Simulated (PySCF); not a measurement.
**C4H9NOSi (SMILES C=CC[SiH2]NC=O): density, localisation and related maps**

Input

```
{"job": {"kind": "uv", "xc": "CAM-B3LYP", "basis": "def2-SVPD", "nstates": 8, "ntriplets": 3}, "charge": 0, "multiplicity": 1}
C     -2.418880     1.254874     0.677976
C     -1.596843     0.667507    -0.173482
C     -1.162839    -0.753880    -0.086773
Si     0.570434    -0.928752     0.703269
N      1.621259     0.029330    -0.333837
C      2.913140     0.042350     0.024726
O      3.313200    -0.568688     0.984637
H     -2.854119     0.713743     1.501960
H     -2.696674     2.290893     0.586436
H     -1.177717     1.236685    -0.994381
H     -1.164803    -1.200598    -1.081615
H     -1.864798    -1.317110     0.525033
H      1.015781    -2.318647     0.640315
H      0.587745    -0.343818     2.039865
H      1.330406     0.558732    -1.139168
H      3.577109     0.646323    -0.618887
```

Launched as:

```sh
OMP_NUM_THREADS=1 python probes_run.py task.json out
```

Geometry: GFN2-xTB.

The calculation used PySCF, CAM-B3LYP/def2-SVPD, SCF density, gas phase.

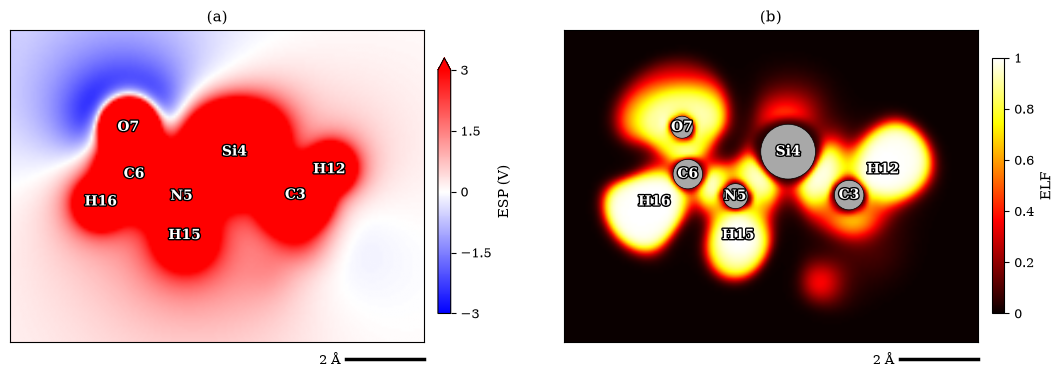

Figure 1. (a) electrostatic potential; (b) electron localisation function on the plane of atoms N5, C6 and O7. Grey discs cover the atomic cores in the ELF map.

Q: What do the fields say about this system?

A:
- Atoms in the plane: C, Si, N, O and H.
- C–O (1.21 Å): the ELF peaks at about 0.85 between the atoms: a short, multiple covalent bond.
- C–N (1.34 Å): the ELF peaks at about 0.95 between the atoms: a covalent bond.
- Si–N (1.76 Å): the ELF peaks at about 0.95 between the atoms, as expected for a polar covalent bond.
- C–Si (1.91 Å): the ELF peaks at about 0.95 between the atoms; a covalent bond.
- N–H (1.01 Å): the ELF climbs to about 1 towards the hydrogen, as it does in any bond to H (an ordinary covalent bond to hydrogen).
- The ELF also peaks beside O7, away from the bonds: lone-pair regions.
- In this plane, outside the dense part of the molecule, the potential is most negative (−2.4 V) near O7.

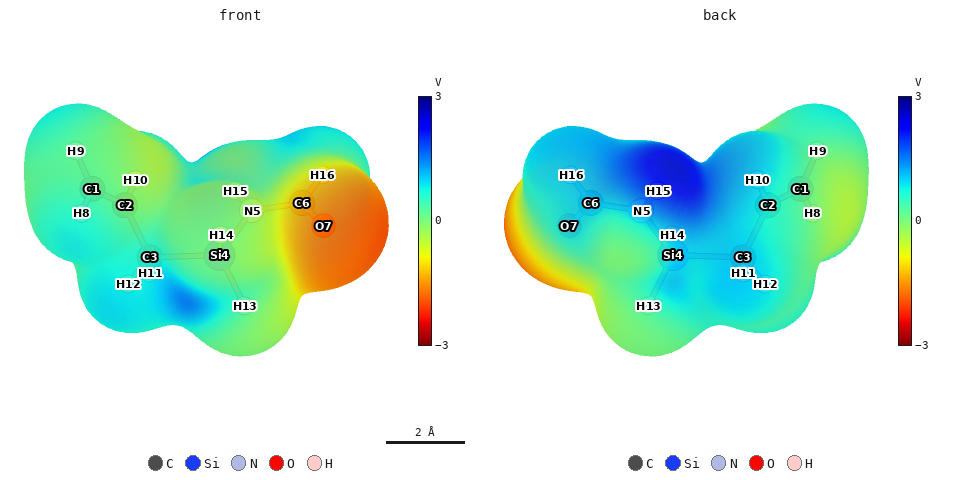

Figure 2. The molecular electrostatic potential painted on the density surface at 0.002 e/bohr³, seen from the front and from behind; red is negative and blue positive.

Q: Describe the electrostatic potential map.

A: The most negative region (about −2.0 V) lies over O7, the most positive (about +2.4 V) over H15. O7 is a likely acceptor of a hydrogen bond.

The TDDFT CAM-B3LYP/def2-SVPD run behind this (16 atoms in its input) took 85 s of wall time on one thread of Arm Neoverse N1, with a peak memory of 0.99 GiB. The host was shared with other jobs.
